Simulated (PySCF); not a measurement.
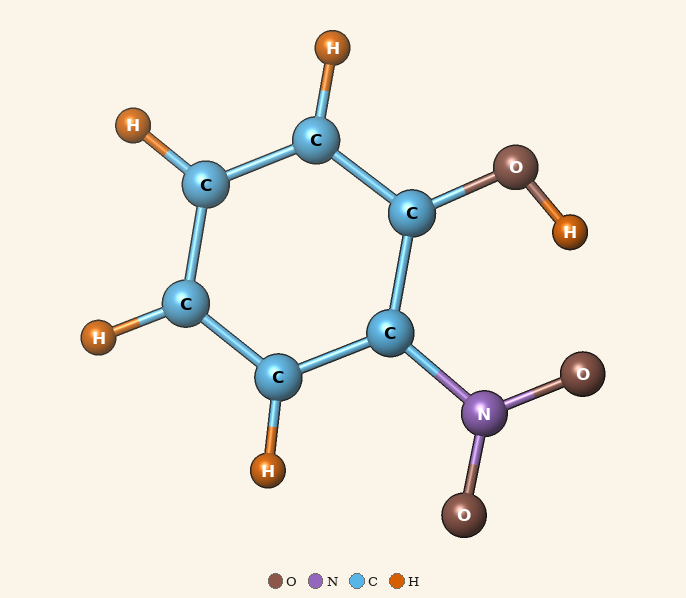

All atoms lie in one plane, which faces the viewer. Computed geometry: PBE0-D3(BJ)/def2-SVP optimisation. No frequency run is at hand to confirm it as a minimum.

### Which symmetry elements does this geometry have?

It has 1 mirror plane, so the point group is Cs. The group has 2 operations. The geometry is achiral, and symmetry allows a dipole moment.

The PBE0-D3(BJ)/def2-SVP geometry optimisation behind this (15 atoms in its input) took 2.3 min on one thread of Arm Neoverse V1, with a peak memory of 0.68 GiB. The host was shared with other jobs, which can slow a run.
